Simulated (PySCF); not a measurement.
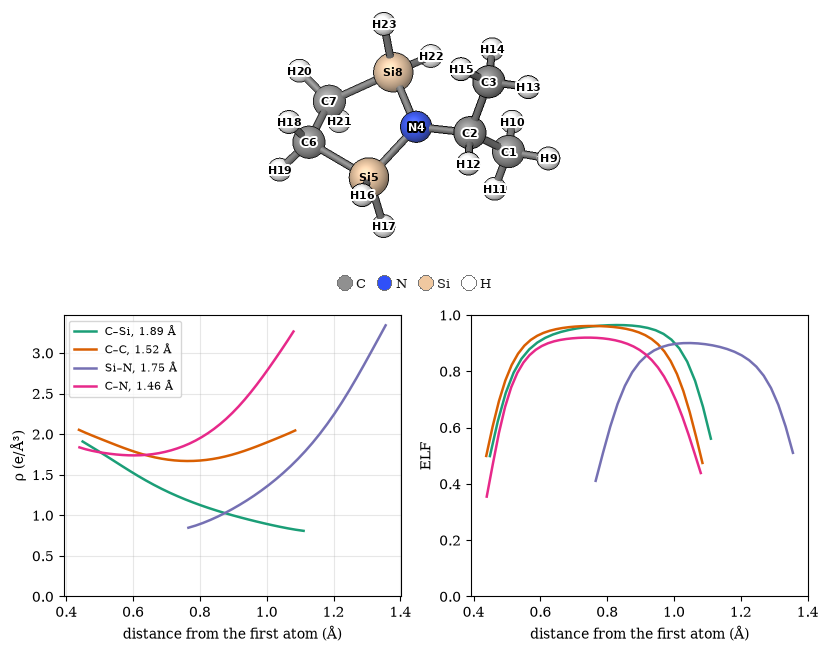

The picture shows: C$_{5}$H$_{15}$NSi$_{2}$ (SMILES CC(C)N1[SiH2]CC[SiH2]1). Total electron density and ELF along straight lines between neighbouring atoms. The curves leave out the atomic cores. The structure is drawn too.

Geometry: PBE0-D3(BJ)/def2-SVP.

Method: PySCF 2.14.0, PBE0/pcSseg-1, SCF density, gas phase, non-relativistic.

```xyz
23

C    -2.1519    0.1836    0.9456
C    -1.2808    0.0012   -0.2937
C    -1.6995    0.9359   -1.4207
N     0.1404    0.1541    0.0246
Si    1.1583   -1.2218    0.3868
C     2.8351   -0.3608    0.5229
C     2.5701    1.0732    1.0224
Si    0.9742    1.6851    0.2111
H    -3.2144    0.0044    0.7181
H    -2.0559    1.2084    1.3389
H    -1.8476   -0.5128    1.7415
H    -1.4303   -1.0330   -0.6584
H    -2.7528    0.7754   -1.6961
H    -1.5964    1.9919   -1.1164
H    -1.0764    0.7776   -2.3132
H     1.0943   -2.2486   -0.7036
H     0.7673   -1.9215    1.6578
H     3.2801   -0.3402   -0.4869
H     3.5453   -0.9038    1.1674
H     3.4254    1.7449    0.8420
H     2.3991    1.0702    2.1130
H     0.2254    2.6569    1.0723
H     1.2306    2.3766   -1.0954
```

Question: Compare the contacts.

Answer: C–Si (1.89 Å): ρ is about 0.95 e/Å³ halfway; the ELF peaks at about 0.95 between the atoms; localised, covalent bonding.
C–C (1.52 Å): the density is about 1.7 e/Å³ at the midpoint; the ELF peaks at about 0.95 between the atoms (a shared electron pair).
Si–N (1.75 Å): ρ at the midpoint is about 1 e/Å³; the ELF peaks at about 0.90 between the atoms: a polar covalent bond.
C–N (1.46 Å): ρ is about 1.8 e/Å³ halfway; the ELF peaks at about 0.90 between the atoms (a covalent bond).

Run time: the PBE0/pcSseg-1 NMR shielding run behind this (23 atoms in its input) needed 1.8 min of wall time on one thread of Arm Neoverse N1, with a peak memory of 1.1 GiB. The host was shared with other jobs, which can slow a run.
